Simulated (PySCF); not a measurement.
# H3NOZn (SMILES [NH2][Zn][OH]) at 6 levels

Wanted: a comparison of 6 runs (HF/3-21G, HF/pcseg-1, B3LYP/6-31G*, B3LYP/def2-TZVP, PBE/def2-TZVP, CCSD(T)/6-31G) of H3NOZn. Input form: a Python script.

The results are computed with PySCF 2.14.0.

### 1 The system as given

H3NOZn: 6 atoms, total charge 0, spin state singlet. SMILES: `[NH2][Zn][OH]`. The coordinates come from a PBE0-D4/def2-TZVP relaxation.

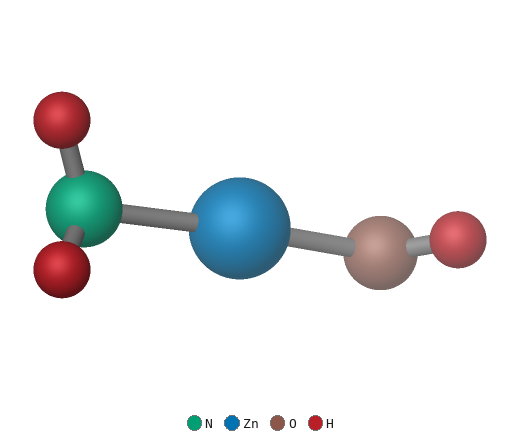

The structure, seen from a chosen angle (nitrogen teal, zinc blue, oxygen brown, hydrogen red).

### 2 Energy and forces at HF/3-21G (run 1)

run.py reads:

```python
import pyscf.grad
from pyscf import gto

mol = gto.M(
    atom='''
N   -1.026300   0.100300  -1.006000
Zn   0.320200  -0.226600   0.158100
O    1.674700  -0.755000   1.169800
H   -0.917100   0.915100  -1.594000
H   -1.957200   0.126500  -0.612900
H    1.905600  -0.160300   1.884900
''',
    charge=0,
    max_memory=1860,
    verbose=4,
    basis='3-21g',
)

mf = mol.RHF()
mf.conv_tol = 1e-10
mf.kernel()
if not mf.converged:
    mf = mf.newton().run(mf.mo_coeff, mf.mo_occ)

etot = mf.e_tot
print('Final energy', etot)
grad = mf.Gradients().kernel()
dip = mf.dip_moment()
pop, q = mf.mulliken_pop()
```

Command:

```bash
OMP_NUM_THREADS=1 python run.py
```

Output:

```text
PySCF version 2.14.0

[... 62 lines left out ...]
converged SCF energy = -1899.35806700663
Final energy -1899.3580670066256
[... 12 lines left out ...]
Dipole moment(X, Y, Z, Debye): -1.27418,  3.08253,  1.11037
[... 58 lines left out ...]
charge of    5H =      0.35891
```

Run time: 1.7 s. Hardware: 1 thread of Intel Xeon at 2.70GHz, shared host; peak memory 0.12 GiB.

### 3 Energy and gradient at HF/pcseg-1 (run 2)

run.py reads:

```python
# [NH2][Zn][OH]
from pyscf import gto

mol = gto.M(
    atom='''
N       -1.026300       0.100300      -1.006000
Zn       0.320200      -0.226600       0.158100
O        1.674700      -0.755000       1.169800
H       -0.917100       0.915100      -1.594000
H       -1.957200       0.126500      -0.612900
H        1.905600      -0.160300       1.884900
''',
    verbose=3,
    basis='pcseg-1',
    spin=0,
    max_memory=1860,
)

myscf = mol.RHF()
myscf.conv_tol = 1e-10
myscf.kernel()
if not myscf.converged:
    myscf = myscf.newton().run(myscf.mo_coeff, myscf.mo_occ)

e_tot = myscf.e_tot
print('E = %.10f Eh' % e_tot)
grad = myscf.nuc_grad_method().kernel()
dip = myscf.dip_moment()
pop, q = myscf.mulliken_pop()
```

Command:

```bash
OMP_NUM_THREADS=1 python run.py
```

Output:

```text
converged SCF energy = -1908.60264632221
[... 10 lines left out ...]
Dipole moment(X, Y, Z, Debye): -1.20631,  2.74542,  0.91311
[... 81 lines left out ...]
charge of    5H =      0.23174
```

Run time: 7.2 s. Hardware: 1 thread of Intel Xeon at 2.70GHz, shared host; peak memory 0.15 GiB.

Runs 3 to 4 aren't shown in full; the table further down has their settings and results.

### 4 Energy and forces at PBE/def2-TZVP (run 5)

job.py reads:

```python
from pyscf import gto, dft

mol = gto.M(
    atom='''
N     -1.026300     0.100300    -1.006000
Zn     0.320200    -0.226600     0.158100
O      1.674700    -0.755000     1.169800
H     -0.917100     0.915100    -1.594000
H     -1.957200     0.126500    -0.612900
H      1.905600    -0.160300     1.884900
''',
    verbose=3,
    max_memory=1860,
    basis='def2-tzvp',
    charge=0,
)

mf = dft.RKS(mol, xc='pbe')
mf.grids.level = 5
mf.conv_tol = 1e-10
mf.kernel()
if not mf.converged:
    mf = mf.newton().run(mf.mo_coeff, mf.mo_occ)

energy = mf.e_tot
print('Final energy', energy)
grad = mf.nuc_grad_method().kernel()
mf.analyze()
```

Command:

```bash
OMP_NUM_THREADS=1 python job.py
```

Output:

```text
converged SCF energy = -1910.84851885266
[... 18 lines left out ...]
MO #8   energy= -4.63366369100265  occ= 2
[... 14 lines left out ...]
MO #23  energy= -0.241021415003229 occ= 2
[... 14 lines left out ...]
MO #38  energy= 0.304160839567514  occ= 0
[... 14 lines left out ...]
MO #53  energy= 1.01986756818305   occ= 0
[... 14 lines left out ...]
MO #68  energy= 1.84469740671646   occ= 0
[... 14 lines left out ...]
MO #83  energy= 2.58034201256744   occ= 0
[... 14 lines left out ...]
MO #98  energy= 4.59038167934817   occ= 0
[... 14 lines left out ...]
MO #113 energy= 5.5608687751276    occ= 0
[... 14 lines left out ...]
MO #128 energy= 42.9327366784366   occ= 0
[... 7 lines left out ...]
Dipole moment(X, Y, Z, Debye): -1.09598,  2.09996,  0.51475
```

It took 53 s on 1 thread of Intel Xeon at 2.70GHz, shared host; peak memory 1.4 GiB.

### 5 A single-point energy at CCSD(T)/6-31G (run 6)

run.py reads:

```python
from pyscf import gto, scf, cc

mol = gto.M(
    atom='''
N   -1.026300   0.100300  -1.006000
Zn   0.320200  -0.226600   0.158100
O    1.674700  -0.755000   1.169800
H   -0.917100   0.915100  -1.594000
H   -1.957200   0.126500  -0.612900
H    1.905600  -0.160300   1.884900
''',
    charge=0,
    basis='6-31g',
    max_memory=1860,
    verbose=4,
)

mf = scf.RHF(mol)
mf.conv_tol = 1e-10
mf.kernel()
if not mf.converged:
    mf = mf.newton().run(mf.mo_coeff, mf.mo_occ)

mycc = cc.CCSD(mf, frozen=7)
mycc.kernel()
e_t = mycc.ccsd_t()
etot = mycc.e_tot + e_t
print('E = %.10f Eh' % etot)
mf.analyze()
```

Command:

```bash
OMP_NUM_THREADS=1 python run.py
```

Output:

```text
PySCF version 2.14.0

[... 95 lines left out ...]
Total Energy =                       -1908.517959302668032
[... 9 lines left out ...]
MO #3   energy= -38.9628592816484  occ= 2
[... 7 lines left out ...]
MO #11  energy= -3.86247645101392  occ= 2
[... 7 lines left out ...]
MO #19  energy= -0.61035561561309  occ= 2
[... 7 lines left out ...]
MO #27  energy= 0.118775285634267  occ= 0
[... 7 lines left out ...]
MO #35  energy= 0.728662124375937  occ= 0
[... 7 lines left out ...]
MO #43  energy= 1.34942689389776   occ= 0
[... 7 lines left out ...]
MO #51  energy= 2.83688850864831   occ= 0
[... 60 lines left out ...]
Dipole moment(X, Y, Z, Debye): -1.44283,  3.29381,  1.10025
```

Run time: 5.7 s. Hardware: 1 thread of Intel Xeon at 2.70GHz, shared host; peak memory 0.16 GiB.

### 6 The series

| run | level | Cartesian functions | integration grid | task | energy (Eh) | dipole moment (D) of the reference | HOMO energy (eV) | LUMO energy (eV) | wall time |
| --- | --- | --- | --- | --- | --- | --- | --- | --- | --- |
| 1 | HF/3-21G | no | – | gradient | -1899.358067 | 3.52 | -9.88 | 1.73 | 1.7 s |
| 2 | HF/pcseg-1 | no | – | gradient | -1908.602646 | 3.13 | -10.32 | 2.26 | 7.2 s |
| 3 | B3LYP/6-31G* (Cartesian functions) | yes | 5 | gradient | -1910.920589 | 2.71 | -6.40 | -0.65 | 23 s |
| 4 | B3LYP/def2-TZVP | no | 5 | gradient | -1911.314130 | 2.57 | -6.88 | -1.02 | 48 s |
| 5 | PBE/def2-TZVP | no | 5 | gradient | -1910.848519 | 2.42 | -5.73 | -1.51 | 53 s |
| 6 | CCSD(T)/6-31G | no | – | energy | -1909.005476 | 3.76 | -10.23 | 1.84 | 5.7 s |

### 7 What came out

```
                                          quantity           value
                               run 6: total energy  -1909.00548 Eh
       run 6: dipole moment (Hartree–Fock density)          3.76 D
        run 6: HOMO energy (Hartree–Fock orbitals)       -10.23 eV
        run 6: LUMO energy (Hartree–Fock orbitals)         1.84 eV
      run 6: HOMO–LUMO gap (Hartree–Fock orbitals)        12.07 eV
run 6: correlation energy (7 core orbitals frozen)      -487.5 mEh
                             run 6: (T) correction       -9.89 mEh
                              run 6: T1 diagnostic           0.017
```

In words: Among the runs that give it from their own density at one geometry, the dipole moment runs from 2.42 D (PBE/def2-TZVP) to 3.52 D (HF/3-21G). Basis or surroundings differ between these two runs. Among the runs that give it from their own density at one geometry, the HOMO–LUMO gap runs from 4.23 eV (PBE/def2-TZVP) to 12.58 eV (HF/pcseg-1). Totals of different functionals can't be ranked against each other. All runs together took 2.3 min, the longest 53 s.
